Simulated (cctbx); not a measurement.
# Structure factors of NbRh₃: free atoms against the crystal

NbRh₃ (space group Pm3̄m, No. 221); a = 3.898 Å. Static structure factors of the conventional cell, from a PBE density from GPAW (a 450 eV cutoff and 6 × 6 × 6 k-points), are set against those of free spherical atoms at the same places. The cell and the atoms were relaxed with PBE first.

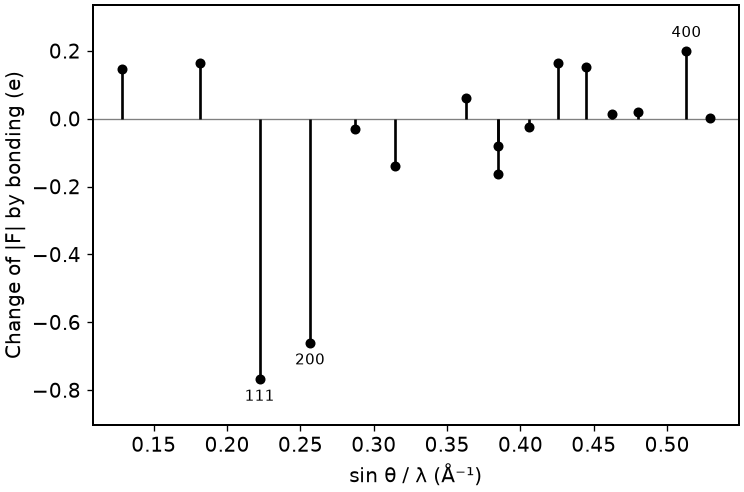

Among the reflections shown the largest change is on 111: |F| goes from 135.47 to 134.70 e, a change of −0.6 %. Past 0.36 Å⁻¹ no reflection shown changes by more than 0.21 e. The outer electrons, which bonding moves, are spread out in space, so they scatter to low angles; the compact cores rule the rest.

The structure is taken as given: this run doesn't tell whether it is the form that the compound takes at room conditions.

Unless a measurement is named, the values are calculated.

Wall times in the study that this comes from, which may hold more runs than are used here (NbRh3), on shared hosts:

| program | run | level | atoms | k-mesh | cutoff | hardware | wall time |
| --- | --- | --- | --- | --- | --- | --- | --- |
| GPAW | SCF and density | PBE | 4 | 6×6×6 | 450 eV | 4 MPI ranks of Arm Neoverse N1 | 19 s |
| cctbx | structure factors | – | – | – | – | 1 thread of Arm Neoverse N1 | 0.48 s |

Each time is that of one step. Some steps read the files of earlier runs, which need not all be listed here.
